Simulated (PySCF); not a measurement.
## Geometry relaxation, with input and output: BF3 (charge +1)

- system: BF3, charge +1, multiplicity 2
- method: PBE0-D3(BJ)/def2-SVP geometry optimisation, gas phase (PySCF 2.14.0)

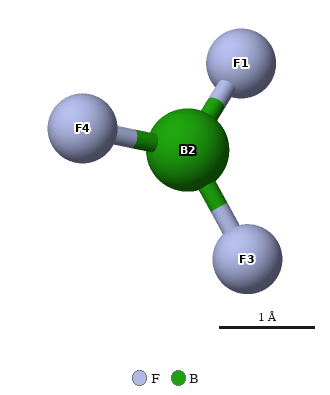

Figure 1. The structure as given in the input (ball-and-stick view, seen at a tilt; atoms are numbered from 1 in the order of the input). Bond lengths as drawn: B–F 1.30 to 1.31 Å.

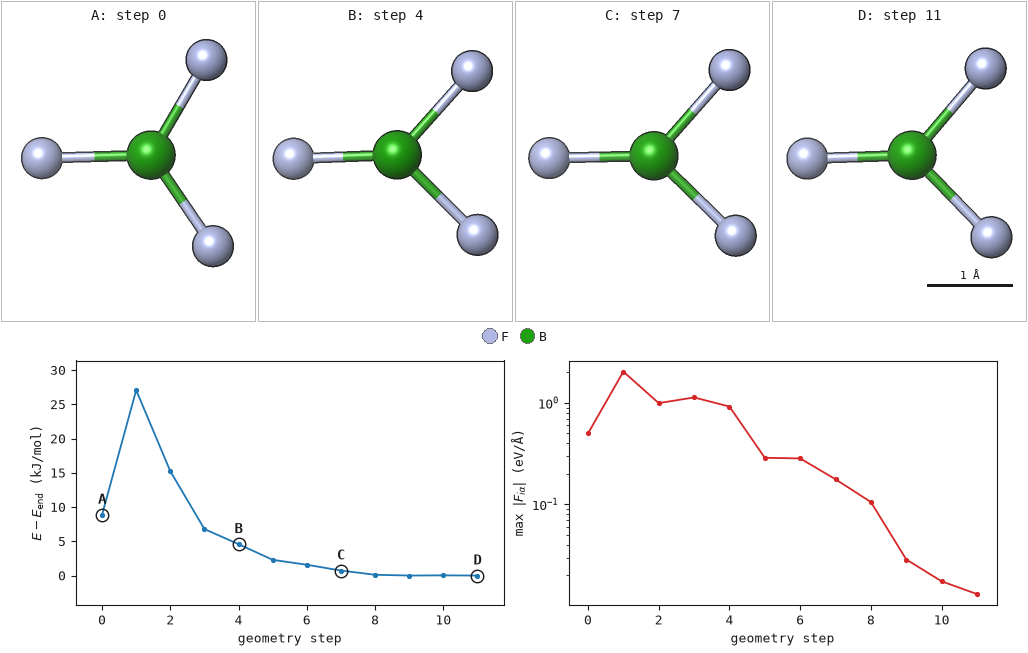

Figure 2. Frames of the relaxation (ball-and-stick view, seen on its broad side) above the curves, on which the letters mark them (steps are counted from 0).

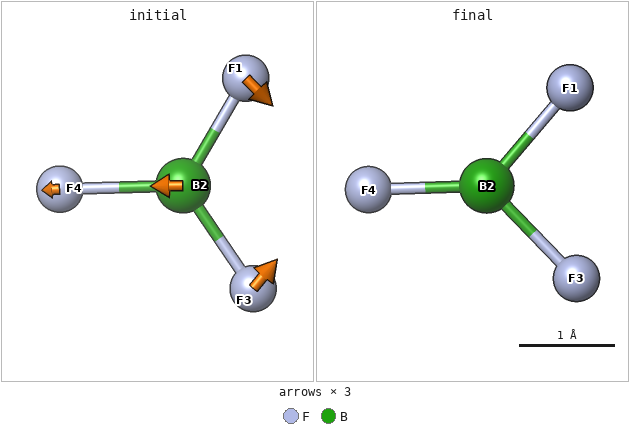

Figure 3. Before (left) and after (right) the relaxation, at one scale (ball-and-stick view, seen on its broad side). The orange arrows give the displacements, magnified 3 times. The largest moves after the best rigid fit, 0.14 Å, are those of F1 and F3. Largest moves by element: F 0.14 Å, B 0.12 Å. Among the contacts that change: B2–F4 1.302 → 1.249 Å, B2–F3 1.311 → 1.358 Å. Among the angles that change: F1–B2–F3 115.4° → 95.5°, F1–B2–F4 122.0° → 132.3°, F3–B2–F4 122.5° → 132.2°. The energy falls by 8.88 kJ/mol in 11 geometry steps. Largest force component: 0.5 eV/Å at the start, 0.013 eV/Å at the end. (Atoms are counted from 1 in the order of the input.)

These pictures come from the run below.

## Input
```
{"job": {"xc": "PBE0", "basis": "def2-SVP", "d3": "d3bj", "grid": 1, "kind": "geom"}, "charge": 1, "multiplicity": 2}
F      1.206829    -0.494859     0.007929
B      0.004953     0.028743    -0.022956
F     -0.982816    -0.831242    -0.079005
F     -0.187728     1.315714     0.003023
```

The first line tells a small driver script what to run in PySCF; the rest is the geometry in Å.

Run as:
```bash
OMP_NUM_THREADS=1 python <driver script> task.json out
```

## Log
```
step   0  E = -323.43622986  max force = 0.009727
step   1  E = -323.42930017  max force = 0.039507
step   2  E = -323.43381039  max force = 0.019347
step   3  E = -323.43702810  max force = 0.022003
step   4  E = -323.43786690  max force = 0.017892
step   5  E = -323.43873840  max force = 0.005601
step   6  E = -323.43901091  max force = 0.005518
step   7  E = -323.43933424  max force = 0.003439
step   8  E = -323.43956942  max force = 0.002052
step   9  E = -323.43961142  max force = 0.000559
step  10  E = -323.43960084  max force = 0.000341
step  11  E = -323.43961247  max force = 0.000256
optimisation converged
```

## Trajectory as extended XYZ (Å, eV, eV/Å), 12 frames, from step=0 to step=11
```
4
Properties=species:S:1:pos:R:3:forces:R:3 step=0 energy=-8801.14810
F     1.2068   -0.4949    0.0079    0.2597  -0.0654  -0.0104
B     0.0050    0.0287   -0.0230   -0.1091   0.5002   0.0145
F    -0.9828   -0.8312   -0.0790   -0.1884  -0.1578  -0.0069
F    -0.1877    1.3157    0.0030    0.0378  -0.2770   0.0027
4
Properties=species:S:1:pos:R:3:forces:R:3 step=1 energy=-8800.95954
F     0.9719    0.7909   -0.3164    0.3636   0.7246   0.3182
B     0.0008    0.0192    0.1346    0.4936  -2.0315  -1.0506
F    -1.1142    0.3957   -0.4647   -0.7298   0.5888   0.1634
F     0.1816   -1.1866    0.5540   -0.1274   0.7181   0.5690
4
Properties=species:S:1:pos:R:3:forces:R:3 step=2 energy=-8801.08227
F     1.0112    0.7930   -0.2891   -0.1903   0.2241   0.2862
B     0.0065    0.0077    0.0745    0.2345  -0.6318  -0.9949
F    -1.1561    0.3841   -0.4450   -0.0106   0.3004   0.2732
F     0.1783   -1.1656    0.5670   -0.0335   0.1072   0.4354
4
Properties=species:S:1:pos:R:3:forces:R:3 step=3 energy=-8801.16983
F     1.0182    0.6216   -0.5256    0.3653   0.2950  -0.2267
B     0.0232   -0.0268    0.0457    0.0357  -1.0126   1.1314
F    -1.0498    0.2136   -0.6979   -0.4803   0.2418  -0.4072
F     0.0404   -0.7896    1.0746    0.0793   0.4758  -0.4975
4
Properties=species:S:1:pos:R:3:forces:R:3 step=4 energy=-8801.19265
F     0.9300    0.6435   -0.5592    0.9201   0.3280  -0.3783
B     0.0296   -0.1198    0.0688   -0.2427   0.1645   0.6075
F    -0.9797    0.2848   -0.7296   -0.7660  -0.0596  -0.4422
F     0.0517   -0.7895    1.1162    0.0887  -0.4330   0.2130
4
Properties=species:S:1:pos:R:3:forces:R:3 step=5 energy=-8801.21636
F     0.9564    0.7627   -0.4004   -0.1606   0.2480  -0.1893
B     0.0097   -0.0907    0.0404    0.0068  -0.2057   0.1935
F    -1.1030    0.4377   -0.5116    0.2880   0.0545   0.0044
F     0.1755   -1.0923    0.7766   -0.1342  -0.0968  -0.0086
4
Properties=species:S:1:pos:R:3:forces:R:3 step=6 energy=-8801.22378
F     0.9341    0.8497   -0.3192   -0.2416  -0.2309   0.1025
B     0.0454   -0.0983    0.0584   -0.1185  -0.0093  -0.0983
F    -1.0454    0.4152   -0.5766    0.0764   0.2460  -0.1137
F     0.1001   -1.1454    0.7385    0.2838  -0.0058   0.1095
4
Properties=species:S:1:pos:R:3:forces:R:3 step=7 energy=-8801.23258
F     0.9005    0.7933   -0.4275    0.1576  -0.0652   0.0796
B     0.0190   -0.1210    0.0702    0.0232   0.1769  -0.0923
F    -1.0342    0.4380   -0.5860   -0.1260  -0.1626   0.0949
F     0.1498   -1.0922    0.8434   -0.0548   0.0510  -0.0822
4
Properties=species:S:1:pos:R:3:forces:R:3 step=8 energy=-8801.23898
F     0.9264    0.7831   -0.4149   -0.0377   0.0598  -0.0409
B     0.0184   -0.1055    0.0601    0.0327  -0.1055   0.0910
F    -1.0580    0.4266   -0.5688    0.0487   0.0227  -0.0013
F     0.1492   -1.0860    0.8251   -0.0438   0.0231  -0.0487
4
Properties=species:S:1:pos:R:3:forces:R:3 step=9 energy=-8801.24012
F     0.9199    0.7986   -0.4009   -0.0229  -0.0110   0.0147
B     0.0232   -0.1091    0.0626   -0.0114   0.0253  -0.0261
F    -1.0494    0.4294   -0.5732    0.0145   0.0143   0.0039
F     0.1418   -1.1001    0.8124    0.0197  -0.0287   0.0075
4
Properties=species:S:1:pos:R:3:forces:R:3 step=10 energy=-8801.23983
F     0.9196    0.7922   -0.4106    0.0054   0.0077   0.0059
B     0.0218   -0.1088    0.0637    0.0042  -0.0142   0.0077
F    -1.0482    0.4263   -0.5781   -0.0071   0.0050   0.0039
F     0.1423   -1.0911    0.8257   -0.0026   0.0014  -0.0175
4
Properties=species:S:1:pos:R:3:forces:R:3 step=11 energy=-8801.24015
F     0.9190    0.7985   -0.4010   -0.0050  -0.0016   0.0114
B     0.0229   -0.1094    0.0626   -0.0079  -0.0035  -0.0025
F    -1.0488    0.4302   -0.5736    0.0011   0.0094   0.0042
F     0.1424   -1.1005    0.8129    0.0118  -0.0043  -0.0131
```

## Key numbers

| quantity | value |
| --- | --- |
| outcome | converged |
| total energy | −323.439612 hartree |
| ⟨S²⟩ | 0.755 |
| point group | C2v |
| hardware | 1 CPU thread, shared host |
| wall time | 15 s |
| peak memory | 0.36 GiB |

Hardware used: one thread of AMD EPYC 7B13. The machine was shared with other jobs.
